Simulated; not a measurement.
**Run report: GePt₂, single-point calculation**

- system: GePt₂ (P4₂/nnm, 6 atoms in the cell)
- method: DFT, PBE, plane waves, PAW, Ueff = 8 eV on Pt d, no spin polarisation

The structure was made by a generator, so it may or may not be a known phase. Figures and captions count atoms from 1; the log counts them from 0 in places.

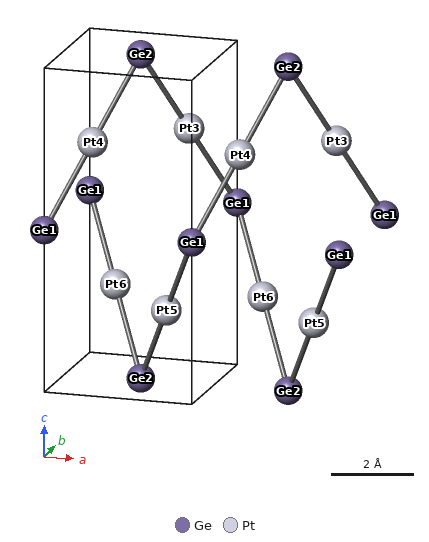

*The structure as given in the input (ball-and-stick view of the cell of the calculation, repeated 2 × 1 × 1, seen slightly off an axis; atoms are numbered from 1 in the order of the input).*

### The input
```yaml
crystal:
  lattice:
    - [3.8022435749, 0.0, 0.0]
    - [0.0, 3.8022435749, 0.0]
    - [0.0, 0.0, 8.2938154957]
  atoms:
    - { symbol: Ge, position: [0.0, 0.0, 0.5] }
    - { symbol: Ge, position: [0.5, 0.5, 0.0] }
    - { symbol: Pt, position: [0.75, 0.75, 0.75] }
    - { symbol: Pt, position: [0.25, 0.25, 0.75] }
    - { symbol: Pt, position: [0.75, 0.25, 0.25] }
    - { symbol: Pt, position: [0.25, 0.75, 0.25] }
basis:
  ecutwfc: 420
kpoints:
  mp_grid: { grid: [7, 7, 4] }
hamiltonian:
  xc: pbe
  hubbard: { sites: [{ species: Pt, l: d, u_eff: 8.0 }], double_counting: amf }
scf:
  occupations: { method: gaussian, width: 0.1 }
output:
  forces: true
  eigenvalues: true
  stress: true
```

Machine: 1 thread of Intel Xeon @ 2.70GHz, 189 GiB of memory available, shared host.

Launched with:
```bash
dft run input.yaml --threads 1 --pin off --max-ram 2560MiB --backend cpu --events-out ev --progress --plain --runs-dir out
```

### The program's output
```
Ge: projections on atomic orbitals take those of the free atom [Ar] 3d10 4s2 4p2, of charge +0.00 (hamiltonian.pseudopotentials.projection_atoms); the dataset's partial waves leave at most 1.2e-6 of an orbital's norm unspanned inside its sphere
Pt: projections on atomic orbitals take those of the free atom [Kr 4d10 4f14] 5s2 5p6 5d9 6s1, of charge +0.00 (hamiltonian.pseudopotentials.projection_atoms); the dataset's partial waves leave at most 9.1e-5 of an orbital's norm unspanned inside its sphere
Engine: dft, x86_64-unknown-linux-gnu
Pseudopotentials: kind: paw
Pseudopotential: Ge, paw, valence charge 14, recommended cutoff 420 eV (normal), Ge.paw
Pseudopotential: Pt, paw, valence charge 18, recommended cutoff 420 eV (normal), Pt.paw
Functional definition: PBE
  parameter kappa = 0.804
  parameter beta = 0.06672455060314922
  exchange = pbe_x(kappa = kappa, mu = beta*pi^2/3)
  correlation = pbe_c(beta = beta)
Crystal: 6 atoms, lattice volume = 119.904 Å³
Basis set: ecut = 420 eV, 2355 PW (Γ), exchange–correlation on 54×54×120 points (8 copies of the dense FFT grid, shifted against one another)
Bands: 60, of which v1, the nominal top of the filled ones, is band 50 counted from 1 (49 counted from 0)
Symmetry: 16 space group operations
Space group: P42/nnm (ITA 134), of the structure as read, at distance tolerance 4.9e-5 Å
k-points: 30 of 196
Non-local potential: Ge, projectors of the file, l = 0: 2, l = 1: 2, l = 2: 3, l = 3: 1
Non-local potential: Pt, projectors of the file, l = 0: 3, l = 1: 2, l = 2: 2, l = 3: 1
PAW form: soft (Blöchl's): semilocal exchange-correlation on the pseudo side does not see the compensation charge
PAW one-centre angular grid: Ge, 590 points (default); XC on 64 Gauss nodes
PAW one-centre angular grid: Pt, 590 points (default); XC on 64 Gauss nodes
Initial density: superposition of atomic densities (chi_scale 0.1, normalization cell, long waves of neutral atoms under a Hubbard term (reshape's long-wave potential 0.00 eV rms, cloud 2.56 Å wide))
Initial wavefunctions: pseudopotential atomic-orbital guess
Functional: x = pbe(κ = 0.804, μ = 0.2195149727645171), c = pbe(β = 0.06672455060314922)
SCF iter   1: F=—  HF=-58683.924173 eV  |F-HF|=—  |Δ(HF+E_count)|=         —  Δρ=8.66e-2  dr2=1.11e1  ethr=3.10e-3  ⟨swp⟩=5.9  Hψ=5881  notcnv=0  defer=18
preconditioner: auto → LDOS  [metal: Δε(μ)=0.013 eV  Ē_g=13.848 eV  σ=0.100 eV  W_gap=0.07  n_scr=38 (ndim 8)  ℏωp=28.0 eV  f_vac=0.019  D(μ)=5.76/eV (n_scr^D=54)  β→1.0]
SCF iter   2: F=—  HF=-58682.387618 eV  |F-HF|=—  |Δ(HF+E_count)|=    1.54e0  Δρ=2.99e-2  dr2=4.00e-1  ethr=3.10e-3  ⟨swp⟩=2.4  Hψ=3440  notcnv=0  defer=114
SCF iter   3: F=—  HF=-58682.850611 eV  |F-HF|=—  |Δ(HF+E_count)|=   4.63e-1  Δρ=1.20e-2  dr2=8.17e-2  ethr=4.00e-4  ⟨swp⟩=2.0  Hψ=3735  notcnv=0  defer=114
SCF iter   4: F=—  HF=-58682.806299 eV  |F-HF|=—  |Δ(HF+E_count)|=   4.43e-2  Δρ=7.37e-3  dr2=2.68e-2  ethr=8.17e-5  ⟨swp⟩=2.0  Hψ=3107  notcnv=0  defer=114
SCF iter   5: F=—  HF=-58682.765563 eV  |F-HF|=—  |Δ(HF+E_count)|=   4.07e-2  Δρ=3.52e-3  dr2=6.18e-3  ethr=2.68e-5  ⟨swp⟩=2.0  Hψ=2675  notcnv=0  defer=114
SCF iter   6: F=—  HF=-58682.764737 eV  |F-HF|=—  |Δ(HF+E_count)|=   8.27e-4  Δρ=1.66e-3  dr2=2.53e-3  ethr=6.18e-6  ⟨swp⟩=2.0  Hψ=2657  notcnv=0  defer=114
SCF iter   7: F=—  HF=-58682.764996 eV  |F-HF|=—  |Δ(HF+E_count)|=   2.59e-4  Δρ=6.10e-4  dr2=2.42e-4  ethr=2.53e-6  ⟨swp⟩=2.0  Hψ=3162  notcnv=0  defer=114
SCF iter   8: F=—  HF=-58682.765063 eV  |F-HF|=—  |Δ(HF+E_count)|=   6.70e-5  Δρ=1.27e-4  dr2=1.68e-5  ethr=2.42e-7  ⟨swp⟩=2.2  Hψ=2737  notcnv=0  defer=114
SCF iter   9: F=—  HF=-58682.765060 eV  |F-HF|=—  |Δ(HF+E_count)|=   2.33e-6  Δρ=5.45e-5  dr2=2.53e-6  ethr=1.68e-8  ⟨swp⟩=1.9  Hψ=2403  notcnv=0  defer=114
SCF iter  10: F=—  HF=-58682.765062 eV  |F-HF|=—  |Δ(HF+E_count)|=   1.40e-6  Δρ=2.57e-5  dr2=3.48e-7  ethr=2.53e-9  ⟨swp⟩=2.6  Hψ=3059  notcnv=0  defer=114
SCF iter  11: F=-58682.765062 eV  HF=-58682.765062 eV  |F-HF|=2.30e-8  |Δ(HF+E_count)|=   1.15e-7  Δρ=6.49e-6  dr2=4.10e-8  ethr=1.00e-10  ⟨swp⟩=10.6  Hψ=7057  notcnv=0
SCF 1 converged in 11 iterations: F = -58682.765062 eV  dr2 = 4.10e-8
  greatest PAW one-centre occupation: 1.000 electrons in one spin orbital (limit 2), on the Pt atom at site 2 (counted from 0), in its partial waves of l = 0
```

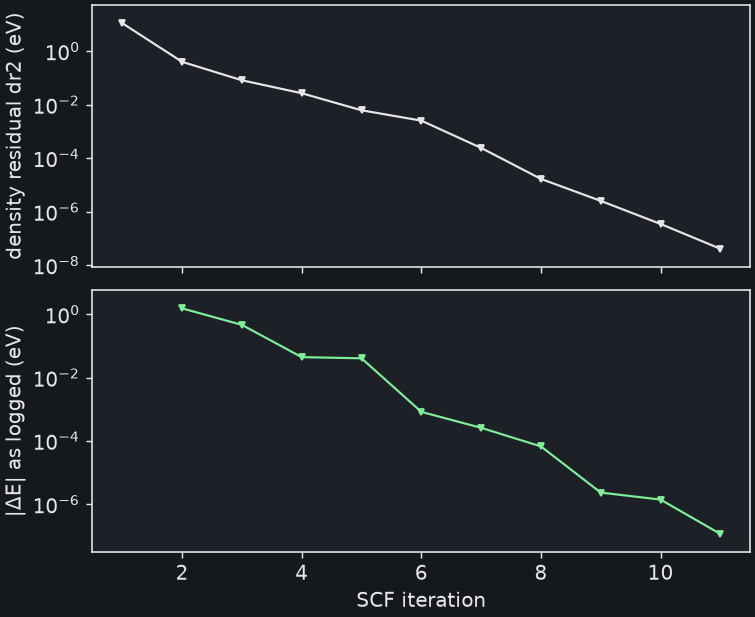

*Convergence of the self-consistent field: density residual dr2 and size of the energy change against the SCF iteration.*

The residual falls at every step.

```
SCF converged after 11 iterations
Free energy (F): -58682.765062 eV
Harris-Foulkes:  -58682.765062 eV  (|F-HF|=2.30e-8)
Internal energy: -58682.748666 eV  (E = F + TS)
E sigma→0 (E₀):  -58682.756864 eV
Entropy (-TS):   -0.016396 eV (-2.733 meV/atom)
Fermi energy:    14.144187 eV
--- Per-component energies (eV) ---
  E_band       = -1301.078965
  E_kinetic    = 2773.076980
  E_local      = -13123.964821  (includes V_loc(G=0)·N_el)
  E_nonlocal   = 1634.340008
  E_hartree    = 5267.790310
  E_xc         = -1196.716904
  E_vxc        = -1338.029448  (∫ρ·V_xc dr)
  E_hubbard    = -1.731259  (on-site DFT+U / exact-exchange correction)
  E_vhub       = -3.462638  (the Hubbard potential's part of the band-sum identity)
  E_paw        = -41854.600474  (= ΣΔE_a)
  E_vpaw       = -1778.605002  (= ΣTr[D̂ρ^β])
  E_aug_tail   = 0.001384  (compensation charges beyond the density's cutoff)
  E_ewald      = -12180.943890
  E_smearing   = -0.016396  (= −TS)
  E_closure    = 0.000000  (closes the sum)
  Σ components = -58682.765062   (vs F -58682.765062, Δ=0.00e0)
DFT+U double counting: amf (around mean field; hamiltonian.hubbard.double_counting)
--- Forces (eV/Å), atoms counted from 1 ---
  atom   1  Ge     0.00000000     0.00000000     0.00000000
  atom   2  Ge     0.00000000     0.00000000     0.00000000
  atom   3  Pt     0.00000000     0.00000000     0.00000000
  atom   4  Pt     0.00000000    -0.00000000     0.00000000
  atom   5  Pt     0.00000000    -0.00000000     0.00000000
  atom   6  Pt     0.00000000     0.00000000     0.00000000
  max |Σ_I F_I| component: 3.38e-28 eV/Å
--- Stress (GPa, compression-positive) ---
        1.239823       0.000000       0.000000
        0.000000       1.239823       0.000000
        0.000000       0.000000       1.961029
  P = ⅓ Tr σ = 1.4802 GPa (14.802 kbar)
--- Band table (eV; the first three rows and the last of 30) ---
  k-point 0: bands = ["-84.0994", "-84.0987", "-84.0645", "-84.0645", "-38.7115", "-38.7101", "-38.4798", "-38.4798", "-38.4694", "-38.4693", "-38.1604", "-38.1604", "-38.1126", "-38.1118", "-37.9595", "-37.9595", "-10.5361", "-10.5344", "-10.5320", "-10.5291", "-10.4809", "-10.4809", "-10.4676", "-10.4676", "-10.4640", "-10.4478", "3.3065", "5.3580", "6.2355", "7.8809", "7.8809", "8.7123", "9.6429", "9.8478", "9.8759", "10.0237", "10.0265", "10.1715", "11.0304", "11.3804", "11.3804", "12.3025", "12.3025", "12.3605", "12.3605", "12.7583", "13.2165", "13.2178", "15.7773", "15.7773", "16.5724", "16.5724", "17.0259", "17.1223", "18.1153", "18.5402", "18.5402", "19.5200", "20.1034", "23.3649"]
  k-point 1: bands = ["-84.0993", "-84.0988", "-84.0645", "-84.0645", "-38.7113", "-38.7103", "-38.4798", "-38.4798", "-38.4694", "-38.4693", "-38.1604", "-38.1604", "-38.1124", "-38.1119", "-37.9595", "-37.9595", "-10.5358", "-10.5346", "-10.5316", "-10.5296", "-10.4800", "-10.4800", "-10.4684", "-10.4684", "-10.4616", "-10.4501", "3.4667", "4.6816", "7.0514", "7.8870", "7.8870", "8.5832", "9.6676", "9.8226", "9.9162", "10.0284", "10.0330", "10.1250", "11.0580", "11.3604", "11.3604", "12.1281", "12.2721", "12.2721", "12.3509", "12.3509", "13.2167", "13.2176", "16.0471", "16.0471", "16.5720", "16.5720", "17.3038", "18.0998", "18.2420", "18.2420", "18.3359", "19.0074", "19.6880", "22.3999"]
  k-point 2: bands = ["-84.0990", "-84.0990", "-84.0645", "-84.0645", "-38.7108", "-38.7108", "-38.4798", "-38.4798", "-38.4693", "-38.4693", "-38.1604", "-38.1604", "-38.1122", "-38.1122", "-37.9595", "-37.9595", "-10.5352", "-10.5352", "-10.5306", "-10.5306", "-10.4791", "-10.4791", "-10.4693", "-10.4693", "-10.4558", "-10.4558", "3.9385", "3.9385", "7.8931", "7.8931", "8.0488", "8.0488", "9.7444", "9.7444", "10.0175", "10.0175", "10.0368", "10.0368", "11.3268", "11.3268", "11.3396", "11.3396", "12.2416", "12.2416", "12.3453", "12.3453", "13.2171", "13.2171", "16.4050", "16.4050", "16.5691", "16.5691", "17.8567", "17.8567", "18.0407", "18.0407", "18.9315", "18.9315", "20.1447", "20.1447"]
  k-point 29: bands = ["-84.0783", "-84.0773", "-84.0756", "-84.0753", "-38.7292", "-38.7159", "-38.5040", "-38.4906", "-38.4883", "-38.4811", "-38.1485", "-38.1333", "-38.0967", "-38.0906", "-37.9712", "-37.9617", "-10.5364", "-10.5333", "-10.5236", "-10.5226", "-10.4833", "-10.4829", "-10.4707", "-10.4699", "-10.4589", "-10.4444", "4.7726", "6.3207", "7.7495", "8.6234", "8.7570", "9.7886", "9.8407", "10.0549", "10.1221", "10.6443", "10.7811", "10.8730", "10.8978", "10.9388", "11.1032", "11.4317", "11.4321", "12.1679", "12.1757", "12.2359", "12.6100", "12.6522", "12.7033", "12.7744", "15.7482", "15.8497", "15.8807", "16.4735", "16.8825", "16.9165", "17.8269", "18.3697", "20.2233", "20.4740"]
Occupation matrices written to [file]
```

### Summary

- outcome: converged
- space group (tolerance 0.01 Å): P4₂/nnm (134)
- electrons treated: 100
- free energy: −58682.7651 eV
- Fermi energy: 14.144 eV
- gap on the k-point mesh: none (metallic)
- pressure: 1.48 GPa
- largest force (length of the vector): under 0.001 eV/Å
- wall time: 19 s
- peak memory: 0.6 GiB

### Notes

Settings chosen away from the usual ones: hamiltonian.hubbard set to {"sites": [{"species": "Pt", "l": "d", "u_eff": 8.0}], "double_counting": "amf"}; kpoints.mp_grid.grid set to [7, 7, 4] (from [10, 10, 6]). These settings are looser than, or depart from, a standard set-up, so the numbers are not reference values for this system. Spin–orbit coupling is left out, which matters for Pt.
